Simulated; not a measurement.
# SnSe: the cost of one run

Program: an electronic-structure code. Level of theory: DFT LDA, scalar-relativistic, plane waves, PAW. These are calculated values, not measurements.

## 1. The starting structure

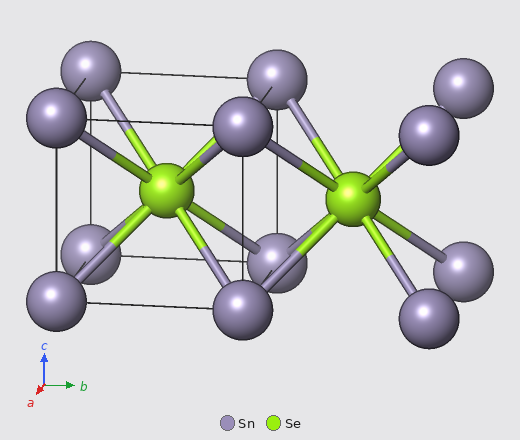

The starting structure, seen slightly off an axis (tin purple, selenium green). 1×2×1 cells are drawn. Atoms on the faces are drawn again on the opposite ones.

As a file:

```
CELL_PARAMETERS angstrom
3.61306 0.00000 0.00000
0.00000 3.61306 0.00000
0.00000 0.00000 3.61306
ATOMIC_POSITIONS crystal
Sn 0.00000 0.00000 0.00000
Se 0.50000 0.50000 0.50000
```

This is a trial structure built by rule; it need not be a known or stable form of this composition.

The cell is the ideal cubic caesium chloride prototype; whether it is the stable structure of this composition wasn't checked.

## 2. Coarse point 1 of the search for the rest volume

input.yaml reads:

```yaml
crystal:
  lattice:
    - [3.6130579846, 0.0, 0.0]
    - [0.0, 3.6130579846, 0.0]
    - [0.0, 0.0, 3.6130579846]
  atoms:
    - { symbol: Sn, position: [0.0, 0.0, 0.0] }
    - { symbol: Se, position: [0.5, 0.5, 0.5] }
basis:
  ecutwfc: 420
kpoints:
  mp_grid: { grid: [6, 6, 6] }
hamiltonian:
  xc: lda
scf:
  occupations: { method: gaussian, width: 0.05 }
output:
  forces: true
  stress: true
  eigenvalues: true
```

Started as:

```bash
> dft run input.yaml --threads 1 --pin off --max-ram 1228MiB --backend cpu --events-out ev --progress --plain --runs-dir out
```

Q: Estimate wall time and peak memory on 1 thread of an Arm CPU, shared host.

About 2.5 s, with a peak of 0.34 GiB.
